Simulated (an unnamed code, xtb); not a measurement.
# Ligand exchange: C3H5F + CuNH2 → C3H7N + CuF

Species: C3H5F (allyl fluoride) `C=CCF`, singlet; CuNH2 `[NH2][Cu]`, singlet; C3H7N (allylamine) `C=CCN`, singlet; CuF (fluorocopper), singlet. The partners trade F for NH2: C–F and Cu–NH2 bonds give way to C–NH2 and Cu–F.

Shapes, held fixed at every level: PBE0-D4/def2-TZVP. Flexible molecules stand in one conformer, not always the lowest. Programs: unnamed code, xtb 6.7.1. Electronic energies: no zero-point or thermal term.

```json
{"level": "GFN2-xTB", "kind": "semi-empirical", "ΔE (kJ/mol)": "-147.7"}
{"level": "HF/def2-TZVPP", "kind": "Hartree–Fock", "ΔE (kJ/mol)": "-88.1"}
{"level": "PBE-D4/def2-TZVPP", "kind": "GGA", "ΔE (kJ/mol)": "-29.7"}
{"level": "r2SCAN-D4/def2-TZVPP", "kind": "meta-GGA", "ΔE (kJ/mol)": "-34.3"}
{"level": "B3LYP-D4/def2-TZVPP", "kind": "global hybrid", "ΔE (kJ/mol)": "-41.6"}
{"level": "PBE0-D4/def2-TZVPP", "kind": "global hybrid", "ΔE (kJ/mol)": "-46.2"}
{"level": "wB97X-V/def2-TZVPP", "kind": "range-separated hybrid", "ΔE (kJ/mol)": "-57.3"}
{"level": "wB97M-V/def2-TZVPP", "kind": "range-separated hybrid", "ΔE (kJ/mol)": "-52.4"}
```

wB97M-V/def2-TZVPP gives ΔE = -52.4 kJ/mol; the levels span -147.7 to -29.7. GFN2-xTB strays far from the other rows. The median of the levels is -49.3. No measured value is set beside it here. Relativity is left out for Cu.

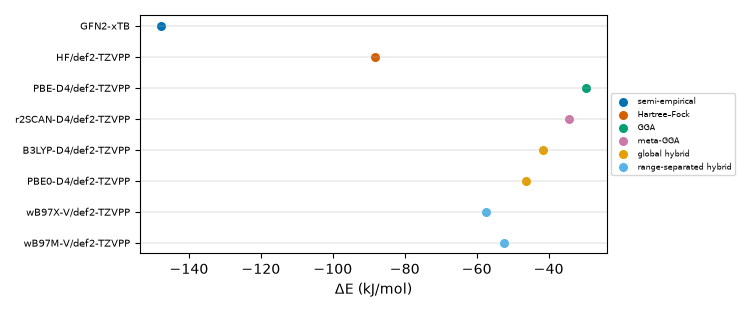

The values of the table, level by level.

Cost, on various AMD EPYC and Intel Xeon processors (where recorded): for example, PBE0-D4/def2-TZVP vibrational analysis in the unnamed code (3 runs, 2 to 11 atoms), 5.5 to 86 s each on 2 to 4 threads. Each time covers all that its run computed. Some hosts were shared, and the unnamed code was a development build.
